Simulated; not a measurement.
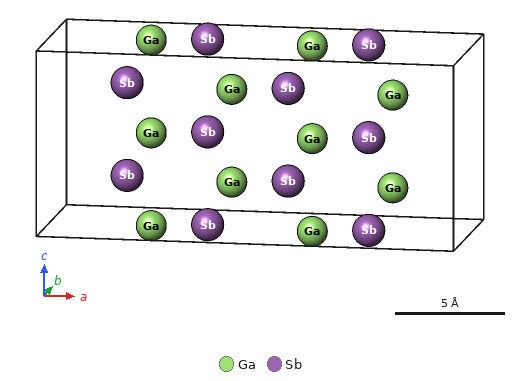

*The input geometry (spheres-only view of the 2 repeat of the cell, with the vacuum cut short, seen slightly off an axis). An atom can appear more than once, as a periodic image.*

Geometry relaxation of GaSb (part 1 of 4)

GaSb (8 atoms in the cell), computed with DFT PBE, scalar-relativistic, plane waves, PAW.

The run did not end well. It belongs to a series of runs on one base structure; here: zigzag ribbon, 4 formula units a period, edge spins opposed.

**The program's output**
```
Engine: dft, x86_64-unknown-linux-gnu
Pseudopotentials: kind: paw
Pseudopotential: Ga, paw, valence charge 13, recommended cutoff 420 eV (normal), Ga.paw
Pseudopotential: Sb, paw, valence charge 15, recommended cutoff 420 eV (normal), Sb.paw
Functional definition: PBE
  parameter kappa = 0.804
  parameter beta = 0.06672455060314922
  exchange = pbe_x(kappa = kappa, mu = beta*pi^2/3)
  correlation = pbe_c(beta = beta)
Crystal: 8 atoms, lattice volume = 945.157 Å³
Basis set: ecut = 420 eV, 18547 PW (Γ), exchange–correlation on 300×144×60 points (8 copies of the dense FFT grid, shifted against one another)
Bands: 69, of which v1, the nominal top of the filled ones, is band 56 counted from 1 (55 counted from 0)
Symmetry: 2 space group operations
Space group: Pm (ITA 6), of the structure as read, at distance tolerance 9.8e-5 Å
Magnetic group: BNS 6.18 (UNI 25), of the structure as read, at distance tolerance 9.8e-5 Å
k-points: 7 of 12
Non-local potential: Ga, projectors of the file, l = 0: 2, l = 1: 2, l = 2: 3, l = 3: 1
Non-local potential: Sb, projectors of the file, l = 0: 2, l = 1: 2, l = 2: 2, l = 3: 2
PAW form: soft (Blöchl's): semilocal exchange-correlation on the pseudo side does not see the compensation charge
PAW one-centre angular grid: Ga, 590 points (default); XC on 64 Gauss nodes
PAW one-centre angular grid: Sb, 590 points (default); XC on 64 Gauss nodes
Initial density: superposition of atomic densities (neutral atoms: chi_scale 0, normalization atom)
Starting moments: Σ|m| = 2 μB on 2 of 8 sites
Starting magnetic order: compensated ferrimagnet; no operation exchanges its spin sublattices
Initial wavefunctions: pseudopotential atomic-orbital guess
Functional: x = pbe(κ = 0.804, μ = 0.2195149727645171), c = pbe(β = 0.06672455060314922)
SCF iter   1: F=—  HF=-41066.909545 eV  |F-HF|=—  |Δ(HF+E_count)|=         —  Δρ=1.92e-2 (↑1.87e-2 ↓1.92e-2)  dr2=5.90e0  dr2_m=2.75e0  M=0.046 μB ∫|m|=0.543 μB  β_m=0.30  ethr=3.10e-3  ⟨swp⟩=7.5  Hψ=3920  notcnv=0  defer=9
preconditioner: auto → Resta (q_TF=auto, 1.912 Å⁻¹)  ε∞=1.6  [insulator: Δε(μ)=0.065 eV  Ē_g=12.864 eV  σ=0.050 eV  W_gap=0.62  n_scr=112 (ndim 8)  ℏωp=10.2 eV  f_vac=0.638  D(μ)=2.07/eV (n_scr^D=6)  ε∞_Penn≈1.6  vacuum switching on, ρ_ref=1.2e-2 e/Å³]
spin=Collinear: Resta preconditioning applied to the charge; magnetization (m = ρ↑ − ρ↓) channel mixes plain (no charge-response kernel on spin).
SCF iter   2: F=—  HF=-41069.016795 eV  |F-HF|=—  |Δ(HF+E_count)|=    2.11e0  Δρ=1.54e-2 (↑1.54e-2 ↓1.36e-2)  dr2=3.89e1  dr2_m=1.36e0  M=0.062 μB ∫|m|=0.561 μB  β_m=0.30  ethr=3.10e-3  ⟨swp⟩=3.2  Hψ=1345  notcnv=0  defer=92
preconditioner: auto → LDOS  [metal: Δε(μ)=0.036 eV  Ē_g=12.958 eV  σ=0.050 eV  W_gap=0.37  n_scr=112 (ndim 8)  ℏωp=10.2 eV  f_vac=0.644  D(μ)=10.68/eV (n_scr^D=36)]
spin=Collinear: LDOS preconditioning applied to the charge; magnetization (m = ρ↑ − ρ↓) channel mixes plain (no charge-response kernel on spin).
SCF iter   3: F=—  HF=-41066.604944 eV  |F-HF|=—  |Δ(HF+E_count)|=    2.41e0  Δρ=9.86e-3 (↑9.86e-3 ↓9.74e-3)  dr2=1.99e0  dr2_m=6.83e-1  M=0.141 μB ∫|m|=0.467 μB  β_m=0.30  ethr=3.10e-3  ⟨swp⟩=3.0  Hψ=1248  notcnv=0  defer=80
SCF iter   4: F=—  HF=-41066.821804 eV  |F-HF|=—  |Δ(HF+E_count)|=   2.17e-1  Δρ=8.01e-3 (↑6.97e-3 ↓8.01e-3)  dr2=8.77e0  dr2_m=3.52e-1  M=0.000 μB ∫|m|=0.150 μB  β_m=0.30  ethr=1.78e-3  ⟨swp⟩=3.1  Hψ=1416  notcnv=0  defer=71
SCF iter   5: F=—  HF=-41066.404349 eV  |F-HF|=—  |Δ(HF+E_count)|=   4.17e-1  Δρ=4.51e-3 (↑4.49e-3 ↓4.51e-3)  dr2=5.09e-2  dr2_m=1.68e-1  M=0.094 μB ∫|m|=0.378 μB  β_m=0.30  ethr=1.78e-3  ⟨swp⟩=2.2  Hψ=1104  notcnv=0  defer=71
SCF iter   6: F=—  HF=-41066.449852 eV  |F-HF|=—  |Δ(HF+E_count)|=   4.55e-2  Δρ=3.26e-3 (↑3.26e-3 ↓3.25e-3)  dr2=5.69e-1  dr2_m=8.38e-2  M=0.282 μB ∫|m|=0.442 μB  β_m=0.30  ethr=4.54e-5  ⟨swp⟩=3.4  Hψ=1813  notcnv=0  defer=72
SCF iter   7: F=—  HF=-41066.437881 eV  |F-HF|=—  |Δ(HF+E_count)|=   1.20e-2  Δρ=2.27e-3 (↑2.27e-3 ↓2.21e-3)  dr2=7.52e-2  dr2_m=4.20e-2  M=0.218 μB ∫|m|=0.479 μB  β_m=0.30  ethr=4.54e-5  ⟨swp⟩=2.0  Hψ=1030  notcnv=0  defer=72
SCF iter   8: F=—  HF=-41066.442517 eV  |F-HF|=—  |Δ(HF+E_count)|=   4.64e-3  Δρ=1.60e-3 (↑1.57e-3 ↓1.60e-3)  dr2=1.68e-2  dr2_m=2.15e-2  M=0.294 μB ∫|m|=0.538 μB  β_m=0.30  ethr=4.54e-5  ⟨swp⟩=1.5  Hψ=952  notcnv=0  defer=72
SCF iter   9: F=—  HF=-41066.446535 eV  |F-HF|=—  |Δ(HF+E_count)|=   4.02e-3  Δρ=1.22e-3 (↑1.22e-3 ↓1.16e-3)  dr2=3.64e-3  dr2_m=1.22e-2  M=0.351 μB ∫|m|=0.639 μB  β_m=0.30  ethr=1.50e-5  ⟨swp⟩=1.2  Hψ=926  notcnv=0  defer=72
SCF iter  10: F=—  HF=-41066.453566 eV  |F-HF|=—  |Δ(HF+E_count)|=   7.03e-3  Δρ=1.09e-3 (↑8.88e-4 ↓1.09e-3)  dr2=6.56e-2  dr2_m=7.71e-3  M=0.468 μB ∫|m|=0.680 μB  β_m=0.30  ethr=3.25e-6  ⟨swp⟩=2.0  Hψ=1102  notcnv=0  defer=72
SCF iter  11: F=—  HF=-41066.458760 eV  |F-HF|=—  |Δ(HF+E_count)|=   5.19e-3  Δρ=1.01e-3 (↑1.01e-3 ↓8.43e-4)  dr2=4.97e-3  dr2_m=7.20e-3  M=0.533 μB ∫|m|=0.822 μB  β_m=0.30  ethr=3.25e-6  ⟨swp⟩=2.0  Hψ=1128  notcnv=0  defer=72
SCF iter  12: F=—  HF=-41066.467966 eV  |F-HF|=—  |Δ(HF+E_count)|=   9.21e-3  Δρ=9.45e-4 (↑9.45e-4 ↓7.82e-4)  dr2=6.20e-3  dr2_m=6.01e-3  M=0.601 μB ∫|m|=0.889 μB  β_m=0.30  ethr=3.25e-6  ⟨swp⟩=2.0  Hψ=1145  notcnv=0  defer=72
SCF iter  13: F=—  HF=-41066.476242 eV  |F-HF|=—  |Δ(HF+E_count)|=   8.28e-3  Δρ=7.67e-4 (↑7.67e-4 ↓7.32e-4)  dr2=1.21e-2  dr2_m=4.27e-3  M=0.646 μB ∫|m|=0.915 μB  β_m=0.30  ethr=3.25e-6  ⟨swp⟩=2.0  Hψ=1076  notcnv=0  defer=72
SCF iter  14: F=—  HF=-41066.481776 eV  |F-HF|=—  |Δ(HF+E_count)|=   5.53e-3  Δρ=6.09e-4 (↑6.09e-4 ↓6.06e-4)  dr2=1.27e-2  dr2_m=2.67e-3  M=0.659 μB ∫|m|=0.929 μB  β_m=0.30  ethr=3.25e-6  ⟨swp⟩=2.0  Hψ=1090  notcnv=0  defer=72
Mixer restart at iter 14: flushing history
spin-set hold released at iteration 14 (site moments contracting): the magnetisation degrees of freedom join the quasi-Newton model from the next iteration; the mixer history was flushed
SCF iter  15: F=—  HF=-41066.484672 eV  |F-HF|=—  |Δ(HF+E_count)|=   2.90e-3  Δρ=4.77e-4 (↑4.52e-4 ↓4.77e-4)  dr2=9.36e-3  dr2_m=1.60e-3  M=0.663 μB ∫|m|=0.938 μB  β_m=0.65  ethr=3.25e-6  ⟨swp⟩=2.0  Hψ=1085  notcnv=0  defer=72
SCF iter  16: F=—  HF=-41066.489251 eV  |F-HF|=—  |Δ(HF+E_count)|=   4.58e-3  Δρ=1.37e-4 (↑8.38e-5 ↓1.37e-4)  dr2=3.81e-3  dr2_m=4.27e-5  M=0.668 μB ∫|m|=0.969 μB  β_m=0.79  ethr=3.25e-6  ⟨swp⟩=2.6  Hψ=1507  notcnv=0  defer=72
SCF iter  17: F=—  HF=-41066.489063 eV  |F-HF|=—  |Δ(HF+E_count)|=   1.88e-4  Δρ=9.15e-5 (↑9.15e-5 ↓8.52e-5)  dr2=6.95e-4  dr2_m=1.84e-5  M=0.660 μB ∫|m|=0.979 μB  β_m=0.69  ethr=3.25e-6  ⟨swp⟩=2.0  Hψ=1326  notcnv=0  defer=72
SCF iter  18: F=—  HF=-41066.488971 eV  |F-HF|=—  |Δ(HF+E_count)|=   9.17e-5  Δρ=4.23e-5 (↑3.88e-5 ↓4.23e-5)  dr2=8.08e-5  dr2_m=8.90e-6  M=0.656 μB ∫|m|=0.979 μB  β_m=0.64  ethr=6.20e-7  ⟨swp⟩=2.0  Hψ=1570  notcnv=0  defer=72
SCF iter  19: F=—  HF=-41066.488996 eV  |F-HF|=—  |Δ(HF+E_count)|=   2.56e-5  Δρ=2.12e-5 (↑1.50e-5 ↓2.12e-5)  dr2=1.46e-5  dr2_m=1.90e-6  M=0.653 μB ∫|m|=0.978 μB  β_m=0.62  ethr=7.21e-8  ⟨swp⟩=2.0  Hψ=1545  notcnv=0  defer=72
SCF iter  20: F=—  HF=-41066.489002 eV  |F-HF|=—  |Δ(HF+E_count)|=   5.84e-6  Δρ=1.10e-5 (↑6.64e-6 ↓1.10e-5)  dr2=5.48e-6  dr2_m=4.65e-7  M=0.651 μB ∫|m|=0.979 μB  β_m=0.72  ethr=1.30e-8  ⟨swp⟩=2.0  Hψ=1470  notcnv=0  defer=72
SCF iter  21: F=—  HF=-41066.489004 eV  |F-HF|=—  |Δ(HF+E_count)|=   1.63e-6  Δρ=5.55e-6 (↑3.95e-6 ↓5.55e-6)  dr2=1.36e-6  dr2_m=1.04e-7  M=0.650 μB ∫|m|=0.980 μB  β_m=0.68  ethr=4.90e-9  ⟨swp⟩=2.6  Hψ=1544  notcnv=0  defer=72
SCF iter  22: F=—  HF=-41066.489004 eV  |F-HF|=—  |Δ(HF+E_count)|=   3.03e-7  Δρ=2.57e-6 (↑1.92e-6 ↓2.57e-6)  dr2=1.93e-7  dr2_m=2.88e-8  M=0.650 μB ∫|m|=0.981 μB  β_m=0.67  ethr=1.22e-9  ⟨swp⟩=2.0  Hψ=1622  notcnv=0  defer=72
SCF iter  23: F=—  HF=-41066.489004 eV  |F-HF|=—  |Δ(HF+E_count)|=   1.30e-7  Δρ=1.09e-6 (↑1.09e-6 ↓9.80e-7)  dr2=3.31e-8  dr2_m=6.66e-9  M=0.649 μB ∫|m|=0.981 μB  β_m=0.68  ethr=8.93e-11  ⟨swp⟩=21.4  Hψ=7471  notcnv=0
SCF iter  24: F=—  HF=-41066.489004 eV  |F-HF|=—  |Δ(HF+E_count)|=   3.01e-8  Δρ=6.04e-7 (↑6.04e-7 ↓5.04e-7)  dr2=5.24e-9  dr2_m=1.90e-9  M=0.649 μB ∫|m|=0.981 μB  β_m=0.68  ethr=2.96e-11  ⟨swp⟩=9.2  Hψ=6022  notcnv=0
SCF iter  25: F=—  HF=-41066.489004 eV  |F-HF|=—  |Δ(HF+E_count)|=   9.52e-9  Δρ=3.66e-7 (↑3.66e-7 ↓2.74e-7)  dr2=3.63e-9  dr2_m=6.05e-10  M=0.649 μB ∫|m|=0.981 μB  β_m=0.67  ethr=4.68e-12  ⟨swp⟩=9.0  Hψ=5735  notcnv=0
SCF iter  26: F=-41066.489004 eV  HF=-41066.489004 eV  |F-HF|=6.55e-11  |Δ(HF+E_count)|=   2.64e-9  Δρ=1.52e-7 (↑1.52e-7 ↓1.06e-7)  dr2=5.05e-10  dr2_m=1.11e-10  M=0.649 μB ∫|m|=0.981 μB  ethr=3.24e-12  ⟨swp⟩=8.6  Hψ=5224  notcnv=0
SCF 1 converged in 26 iterations: F = -41066.489004 eV  dr2 = 5.05e-10
  greatest PAW one-centre occupation: 0.996 electrons in one spin orbital (limit 2), on the Sb atom at site 4 (counted from 0), in its partial waves of l = 2
relax step   1: F+E_penalty+E_count = -41066.48900434 eV  Δ(F+E_penalty+E_count) = +0.000e0 eV  max|allowed force component| = 4.303e-1 eV/Å  Δτ_max = 0.0000 Å  P = +0.093 GPa  Ω = 945.157 Å³  fix = [a, b, alpha, beta, gamma]  reactions: a +0.169, b +0.053 GPa; gamma -0.045 GPa/rad  (26 SCF iters, dr2 threshold 1.00e-7 eV, accepted)
Crystal: 8 atoms, lattice volume = 946.233 Å³
Basis set: ecut = 420 eV, 18571 PW (Γ), exchange–correlation on 300×144×60 points (8 copies of the dense FFT grid, shifted against one another)
Initial density: handed on by an earlier stage of this run
Starting moments: Σ|m| = 2 μB on 2 of 8 sites; this step starts from the density that it was given
Initial wavefunctions: those handed on with the density
iter 1 solved again at ethr=1.58e-4 eV; its pass at ethr=3.10e-3 eV (dr2=1.77e-1 eV) is discarded
SCF iter   1: F=—  HF=-41066.042952 eV  |F-HF|=—  |Δ(HF+E_count)|=         —  Δρ=9.01e-3 (↑9.01e-3 ↓8.69e-3)  dr2=1.69e-1  dr2_m=6.66e-1  M=0.536 μB ∫|m|=0.920 μB  β_m=0.30  ethr=1.58e-4  ⟨swp⟩=4.4  Hψ=4035  notcnv=0  defer=1
preconditioner: auto → LDOS  [metal: Δε(μ)=0.049 eV  Ē_g=12.931 eV  σ=0.050 eV  W_gap=0.45  n_scr=112 (ndim 8)  ℏωp=10.2 eV  f_vac=0.657  D(μ)=4.13/eV (n_scr^D=16)]
spin=Collinear: LDOS preconditioning applied to the charge; magnetization (m = ρ↑ − ρ↓) channel mixes plain (no charge-response kernel on spin).
SCF iter   2: F=—  HF=-41066.336276 eV  |F-HF|=—  |Δ(HF+E_count)|=   2.93e-1  Δρ=6.36e-3 (↑6.36e-3 ↓6.14e-3)  dr2=8.11e-2  dr2_m=3.33e-1  M=0.567 μB ∫|m|=0.930 μB  β_m=0.65  ethr=1.51e-4  ⟨swp⟩=2.1  Hψ=1294  notcnv=0  defer=7
preconditioner: auto → Resta (q_TF=auto, 1.912 Å⁻¹)  ε∞=1.6  [insulator: Δε(μ)=0.076 eV  Ē_g=12.923 eV  σ=0.050 eV  W_gap=0.63  n_scr=112 (ndim 8)  ℏωp=10.2 eV  f_vac=0.657  D(μ)=3.76/eV (n_scr^D=10)  ε∞_Penn≈1.6  vacuum switching on, ρ_ref=1.2e-2 e/Å³]
spin=Collinear: Resta preconditioning applied to the charge; magnetization (m = ρ↑ − ρ↓) channel mixes plain (no charge-response kernel on spin).
SCF iter   3: F=—  HF=-41066.598062 eV  |F-HF|=—  |Δ(HF+E_count)|=   2.62e-1  Δρ=2.89e-4 (↑2.43e-4 ↓2.89e-4)  dr2=7.17e-3  dr2_m=3.64e-4  M=0.681 μB ∫|m|=0.933 μB  β_m=0.58  ethr=7.25e-5  ⟨swp⟩=3.6  Hψ=1689  notcnv=0  defer=7
SCF iter   4: F=—  HF=-41066.598553 eV  |F-HF|=—  |Δ(HF+E_count)|=   4.91e-4  Δρ=1.88e-4 (↑1.73e-4 ↓1.88e-4)  dr2=1.31e-2  dr2_m=9.94e-5  M=0.643 μB ∫|m|=0.925 μB  β_m=0.58  ethr=6.41e-6  ⟨swp⟩=2.4  Hψ=1425  notcnv=0  defer=11
SCF iter   5: F=—  HF=-41066.598234 eV  |F-HF|=—  |Δ(HF+E_count)|=   3.19e-4  Δρ=2.12e-4 (↑2.12e-4 ↓1.73e-4)  dr2=9.78e-3  dr2_m=2.10e-4  M=0.719 μB ∫|m|=0.928 μB  β_m=0.43  ethr=6.41e-6  ⟨swp⟩=1.6  Hψ=1078  notcnv=0  defer=12
SCF iter   6: F=—  HF=-41066.597703 eV  |F-HF|=—  |Δ(HF+E_count)|=   5.31e-4  Δρ=9.55e-5 (↑9.55e-5 ↓9.54e-5)  dr2=6.54e-4  dr2_m=6.14e-5  M=0.686 μB ∫|m|=0.927 μB  β_m=0.42  ethr=6.41e-6  ⟨swp⟩=1.6  Hψ=945  notcnv=0  defer=12
SCF iter   7: F=—  HF=-41066.596256 eV  |F-HF|=—  |Δ(HF+E_count)|=   1.45e-3  Δρ=6.15e-5 (↑6.15e-5 ↓5.34e-5)  dr2=1.82e-4  dr2_m=2.50e-5  M=0.691 μB ∫|m|=0.924 μB  β_m=0.50  ethr=5.84e-7  ⟨swp⟩=1.9  Hψ=1031  notcnv=0  defer=14
SCF iter   8: F=—  HF=-41066.596316 eV  |F-HF|=—  |Δ(HF+E_count)|=   6.01e-5  Δρ=2.82e-5 (↑2.82e-5 ↓2.35e-5)  dr2=1.87e-5  dr2_m=5.31e-6  M=0.692 μB ∫|m|=0.920 μB  β_m=0.57  ethr=1.63e-7  ⟨swp⟩=2.0  Hψ=1062  notcnv=0  defer=14
SCF iter   9: F=—  HF=-41066.596333 eV  |F-HF|=—  |Δ(HF+E_count)|=   1.73e-5  Δρ=1.34e-5 (↑1.34e-5 ↓1.24e-5)  dr2=2.05e-6  dr2_m=1.36e-6  M=0.694 μB ∫|m|=0.917 μB  β_m=0.64  ethr=1.67e-8  ⟨swp⟩=2.0  Hψ=1322  notcnv=0  defer=14
SCF iter  10: F=—  HF=-41066.596340 eV  |F-HF|=—  |Δ(HF+E_count)|=   6.59e-6  Δρ=8.14e-6 (↑8.14e-6 ↓6.19e-6)  dr2=1.81e-6  dr2_m=3.93e-7  M=0.697 μB ∫|m|=0.915 μB  β_m=0.60  ethr=7.14e-10  ⟨swp⟩=18.9  Hψ=8753  notcnv=0
iter 11 did not close the SCF: its close was put off for a magnetic moment that had not settled (scf_convergence_deferred on its scf_iter line)
SCF iter  11: F=-41066.596341 eV  HF=-41066.596341 eV  |F-HF|=5.85e-8  |Δ(HF+E_count)|=   1.49e-6  Δρ=4.16e-6 (↑4.09e-6 ↓4.16e-6)  dr2=3.62e-7  dr2_m=1.32e-7  M=0.698 μB ∫|m|=0.913 μB  β_m=0.61  ethr=7.14e-10  ⟨swp⟩=10.3  Hψ=7008  notcnv=0
iter 12 did not close the SCF: its close was put off for a magnetic moment that had not settled (scf_convergence_deferred on its scf_iter line)
SCF iter  12: F=-41066.596342 eV  HF=-41066.596342 eV  |F-HF|=8.53e-9  |Δ(HF+E_count)|=   6.97e-7  Δρ=2.29e-6 (↑2.29e-6 ↓2.04e-6)  dr2=1.11e-7  dr2_m=3.53e-8  M=0.699 μB ∫|m|=0.912 μB  β_m=0.59  ethr=3.23e-10  ⟨swp⟩=9.3  Hψ=6548  notcnv=0
iter 13 did not close the SCF: its close was put off for a magnetic moment that had not settled (scf_convergence_deferred on its scf_iter line)
SCF iter  13: F=-41066.596342 eV  HF=-41066.596342 eV  |F-HF|=5.10e-8  |Δ(HF+E_count)|=   1.73e-7  Δρ=1.26e-6 (↑1.26e-6 ↓1.17e-6)  dr2=9.07e-8  dr2_m=1.09e-8  M=0.700 μB ∫|m|=0.912 μB  β_m=0.57  ethr=9.87e-11  ⟨swp⟩=8.1  Hψ=6425  notcnv=0
iter 14 did not close the SCF: its close was put off for a magnetic moment that had not settled (scf_convergence_deferred on its scf_iter line)
SCF iter  14: F=-41066.596342 eV  HF=-41066.596342 eV  |F-HF|=8.70e-9  |Δ(HF+E_count)|=   5.13e-8  Δρ=5.40e-7 (↑4.62e-7 ↓5.40e-7)  dr2=1.57e-8  dr2_m=1.97e-9  M=0.700 μB ∫|m|=0.911 μB  β_m=0.61  ethr=8.10e-11  ⟨swp⟩=7.9  Hψ=6072  notcnv=0
SCF iter  15: F=-41066.596342 eV  HF=-41066.596342 eV  |F-HF|=1.82e-8  |Δ(HF+E_count)|=   7.41e-9  Δρ=3.61e-7 (↑3.61e-7 ↓3.19e-7)  dr2=2.15e-8  dr2_m=7.20e-10  M=0.700 μB ∫|m|=0.911 μB  ethr=1.40e-11  ⟨swp⟩=6.9  Hψ=5420  notcnv=0
the starting moments, 2 μB in size (2 sites), cancel, and the state that the SCF closed on does not: its net magnetisation is 7.0e-1 μB in size, over 0.1 of its absolute magnetisation of 9.1e-1 μB.
SCF 2 converged in 15 iterations: F = -41066.596342 eV  dr2 = 2.15e-8
[... from here on the iterations of each SCF are left out, up to the last one ...]
relax step   2: F+E_penalty+E_count = -41066.59634232 eV  Δ(F+E_penalty+E_count) = -1.073e-1 eV  max|allowed force component| = 2.575e-1 eV/Å  Δτ_max = 0.1883 Å  P = -0.055 GPa  Ω = 946.233 Å³  energy of the carried Pulay correction = -5.289e-5 eV  fix = [a, b, alpha, beta, gamma]  reactions: a -0.109, b -0.002 GPa; gamma +0.001 GPa/rad  (15 SCF iters, dr2 threshold 8.00e-7 eV, accepted)
[... from here on the SCF iterations and repeated set-up lines of each step are left out, up to the last step ...]
SCF 3 converged in 15 iterations: F = -41066.658275 eV  dr2 = 2.46e-9
relax step   3: F+E_penalty+E_count = -41066.65827478 eV  Δ(F+E_penalty+E_count) = -6.193e-2 eV  max|allowed force component| = 2.207e-1 eV/Å  Δτ_max = 0.1949 Å  P = -0.103 GPa  Ω = 946.170 Å³  energy of the carried Pulay correction = -4.977e-5 eV  fix = [a, b, alpha, beta, gamma]  reactions: a -0.144, b -0.014 GPa; gamma -0.031 GPa/rad  (15 SCF iters, dr2 threshold 8.00e-7 eV, accepted)
SCF 4 converged in 17 iterations: F = -41066.704821 eV  dr2 = 5.14e-9
relax step   4: F+E_penalty+E_count = -41066.70482096 eV  Δ(F+E_penalty+E_count) = -4.655e-2 eV  max|allowed force component| = 1.139e-1 eV/Å  Δτ_max = 0.1937 Å  P = -0.063 GPa  Ω = 944.782 Å³  energy of the carried Pulay correction = +1.848e-5 eV  fix = [a, b, alpha, beta, gamma]  reactions: a -0.055, b +0.003 GPa; gamma -0.034 GPa/rad  (17 SCF iters, dr2 threshold 8.00e-7 eV, accepted)
SCF 5 converged in 16 iterations: F = -41066.744074 eV  dr2 = 1.97e-8
relax step   5: F+E_penalty+E_count = -41066.74407364 eV  Δ(F+E_penalty+E_count) = -3.925e-2 eV  max|allowed force component| = 9.832e-2 eV/Å  Δτ_max = 0.1960 Å  P = -0.050 GPa  Ω = 943.304 Å³  energy of the carried Pulay correction = +9.121e-5 eV  fix = [a, b, alpha, beta, gamma]  reactions: a -0.076, b +0.010 GPa; gamma -0.005 GPa/rad  (16 SCF iters, dr2 threshold 8.00e-7 eV, accepted)
SCF 6 converged in 19 iterations: F = -41066.782177 eV  dr2 = 1.35e-9
```

Timing: the PBE cell relaxation behind this (8 atoms in its input) was stopped at its time limit after 20 min of wall time on 4 threads of Intel Xeon 6975P-C (Granite Rapids), with a peak memory of 3 GiB. Command: `dft run input.yaml --threads 4 --pin off --max-ram 11264MiB --backend cpu --events-out ev --progress --plain --runs-dir out`. The host was shared with other jobs. The program was a development build.
